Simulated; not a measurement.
# NH3 on Nb(110), ontop start, 2x2 cell: photoemission fingerprints, part 4 of 4

Wanted: core-level shifts and unfolded surface bands for NH3 on Nb(110), ontop start, 2x2 cell.

DFT, PBE, plane-wave PAW, default files, scalar-relativistic.

So far, work function, upper face (eV): step 2 (the clean face) 4.48; step 3 (relaxing the atoms) 2.54.

**4. Bands by layer (continued)**

The intensity has structure finer than the step of the table below, so its rows give means over 2.5 eV, whole bins alone (the curve runs from -30.0 to 1.43 eV). Peaks (eV: height): N K -9.38: 99.5, -5.47: 67.9; N K, E along x -9.38: 149; N K, E along y -9.38: 149; N K, E along z -5.47: 201; Nb L-beta2 -1.18: 99.9.

Shapes are the site's partial DOS without matrix elements, which overweights lines from ligand s bands. Table of intensity by emission energy less the core level's binding energy, zero at the Fermi level; means over each step; values in % of the unpolarised maximum:

| emission energy less the core level's binding energy (eV) | N K | N K, E along x | N K, E along y | N K, E along z | Nb L-beta2 |
| --- | --- | --- | --- | --- | --- |
| -27.5 | 0.0500 | 0.0543 | 0.0542 | 0.0416 | 0.236 |
| -25.0 | 0.0694 | 0.0731 | 0.0730 | 0.0619 | 0.251 |
| -22.5 | 0.113 | 0.104 | 0.104 | 0.131 | 0.309 |
| -20.0 | 0.511 | 0.159 | 0.159 | 1.22 | 0.413 |
| -17.5 | 0.385 | 0.275 | 0.274 | 0.606 | 0.537 |
| -15.0 | 0.461 | 0.589 | 0.586 | 0.209 | 0.741 |
| -12.5 | 1.54 | 2.17 | 2.15 | 0.309 | 1.13 |
| -10.0 | 40.3 | 60.2 | 60.0 | 0.738 | 1.99 |
| -7.5 | 8.85 | 10.2 | 10.4 | 5.92 | 4.28 |
| -5.0 | 26.9 | 1.04 | 1.04 | 78.7 | 16.7 |
| -2.5 | 2.13 | 0.567 | 0.593 | 5.22 | 75.1 |
| 0.0 | 0.988 | 0.482 | 0.447 | 2.01 | 62.9 |

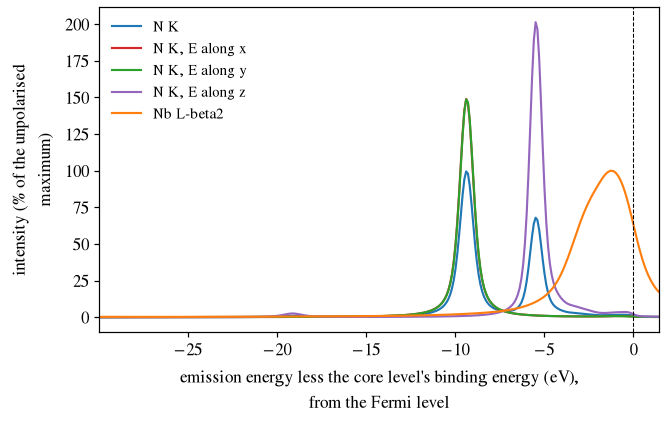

Intensity against emission energy less the core level's binding energy.

Window up to 1.4 eV; the window's lower edge cuts through Nb 4p, whose entries are artefacts of the cut. Shell moments, by row:

| element | shell | occupied states an atom | centre of occupied part (eV) | rms width of occupied part (eV) | centre up to the window's top (eV) | rms width up to the window's top (eV) |
| --- | --- | --- | --- | --- | --- | --- |
| H | 1s | 0.6808 | -12.14 | 5.166 | -11.22 | 5.995 |
| N | 2s | 1.36 | -17.6 | 4.706 | -16.69 | 6.083 |
| N | 2p | 4.314 | -7.844 | 2.315 | -7.782 | 2.419 |
| Nb | 5s | 0.7087 | -2.862 | 2.143 | -2.273 | 2.36 |
| Nb | 4p | 1.165 | -29.88 | 0.1021 | -29.88 | 0.1021 |
| Nb | 5p* | 0.1222 | -1.91 | 2.115 | -0.6363 | 2.075 |
| Nb | 4d | 4.194 | -1.623 | 1.472 | -1.11 | 1.634 |

Recipe: projected DOS times atomic cross section and asymmetry factor (unpolarised light, 60° from the beam), occupied states only, Fermi edge at 77 K, a Lorentzian width of 0.05 eV growing by 0.05 eV per eV of binding energy, and a resolution of 0.3 eV. Each atom is damped by exp[−depth/(λ cos θ)], θ = 45° from the normal, λ from the universal curve. Curves are cut 10 eV under the photon energy, above any shell that the free atom's threshold puts out of reach, or at the lower edge of the window: 11.2 eV at 21.2 eV, 30 eV at 40.8 eV, 30 eV at 400 eV, 30 eV at 1486.7 eV and 30 eV at 5414.7 eV. A star in tables and legends marks shells that hold the states left over by the projection (0.8 % of the filled ones), a stand-in for orbitals that the files don't project on. Matrix elements of the solid and inelastic losses aren't modelled, nor non-dipole terms, which matter above 3 keV.

How the area divides among the shells (%):

| shell | 21.2 eV | 40.8 eV | 400 eV | 1486.7 eV | 5414.7 eV |
| --- | --- | --- | --- | --- | --- |
| H 1s | 1.7 | 2.8 | 0.1 | 0.0 | 0.0 |
| N 2s | 0.0 | 3.3 | 3.2 | 1.6 | 1.2 |
| N 2p | 8.1 | 26.2 | 1.6 | 0.2 | 0.0 |
| Nb 5s | 0.1 | 0.3 | 1.5 | 3.2 | 9.6 |
| Nb 4p | 0.0 | 6.7 | 16.9 | 36.7 | 61.7 |
| Nb 4d | 90.1 | 60.7 | 76.5 | 58.1 | 27.1 |

The window's lower edge cuts through Nb 4p, so the shares at energies that reach it are artefacts of the cut.

Regions along c: top from 14.0 to 21.3 Å, middle from 10.4 to 14.0 Å, bottom from 3.5 to 10.4 Å.

States with weight above 0.08 nearest the zero at Γ of the zone, within the window kept, -5.7 to 1.7 eV (levels that the program groups as degenerate share a row):

| E (eV) | weight, total | weight, top | weight, middle | weight, bottom |
| --- | --- | --- | --- | --- |
| -1.24 | 0.99 | 0.24 | 0.15 | 0.60 |
| -0.58 | 0.77 | 0.47 | 0.13 | 0.16 |
| -0.55 | 0.99 | 0.26 | 0.20 | 0.53 |
| -0.35 | 0.96 | 0.11 | 0.07 | 0.78 |
| 0.08 | 0.89 | 0.13 | 0.38 | 0.39 |
| 0.15 | 0.10 | 0.02 | 0.05 | 0.04 |
| 0.20 | 0.96 | 0.05 | 0.43 | 0.48 |
| 0.32 | 0.31 | 0.12 | 0.14 | 0.04 |
| 0.53 | 0.80 | 0.18 | 0.30 | 0.31 |
| 0.60 | 0.97 | 0.10 | 0.55 | 0.32 |

The largest force component on a free atom is 0.071 eV/Å, so the geometry isn't quite at rest for these settings. At the Fermi level the DOS is 22.34 states/eV a cell, and on the broadened curves Nb 4d holds 84 % of the total there.

**5. What came out**

```yaml
work_function: 2.53 eV (other face 4.54 eV)
change_from_the_clean_face: -1.95 eV
nb_4d_centre_of_the_filled_part_above_minus_10_ev_from_the_plotted_curve_layer_1: -1.53 eV
nb_4d_centre_of_the_filled_part_above_minus_10_ev_from_the_plotted_curve_layer_3: -1.69 eV
```

The Fermi level of NH3 on Nb(110), ontop start, 2x2 cell lies 2.53 eV (other face 4.54 eV) below the vacuum, a change of -1.95 eV from the clean face. Only the strongest levels a point were stored, too few to count surface states. After relaxation N4 stands 2.53 Å above the top layer, bonded to 1 Nb atom at 2.36 Å. The bare lower face differs from the lower face of the clean 1×1 slab by 0.00 eV, a measure of the error from mesh and slab. A full set of core levels wasn't obtained in this session. At 21.2 eV the valence spectrum has its highest listed peaks within 10.8 eV at 0.4 eV (Nb 4d), 1.4 eV (Nb 4d) and 2.5 eV (Nb 4d). At 1486.7 eV the valence spectrum has its highest listed peaks within 13 eV at 0.4 eV (Nb 4d), 1.4 eV (Nb 4d) and 2.5 eV (Nb 4d). The shell named is the one with most of the intensity, cross sections included, not always the one with most states there. The run has no spin polarisation and ends without a clear gap; magnetic or distorted states weren't searched for. The window's lower edge cuts through the Nb 4p line, so its counts, centres and shares of the area are artefacts of the cut. The slab's own atoms span 7.1 Å, so bulk bands appear as a few quantum-well levels, and states of the two faces can mix. The program warns of density or levels in the vacuum in some of these runs, so vacuum levels and energy differences can be a little off.

Wall times in the study that this comes from, which may hold more runs than are used here (PBE, cutoff 420 eV), all on 4 threads of Arm Neoverse V1, shared host:

| run | formula | atoms | k-mesh | wall time |
| --- | --- | --- | --- | --- |
| relaxation of atoms and DOS | Nb | 4 | 16×16×1 | 36 s |
| relaxation of atoms | Nb16H3N | 20 | 6×6×1 | 5.5 min |
| SCF, states at listed k-points and DOS | Nb16H3N | 20 | 8×8×1 | 6.4 min |

[Logs are printed without paths, hosts, clocks, repeated set-up lines and the standing remarks that a program may print on its own settings, such as how far it seeks lower states.]

[Hosts, paths, dates, database ids (printed as entryN), source tags and the programs' standing remarks are cut or masked in the printed files.]

[Maps of the electrostatic potential energy from the program leave out the sawtooth potential of an applied field or a dipole correction, so their vacuum need not be flat; work functions include it.]
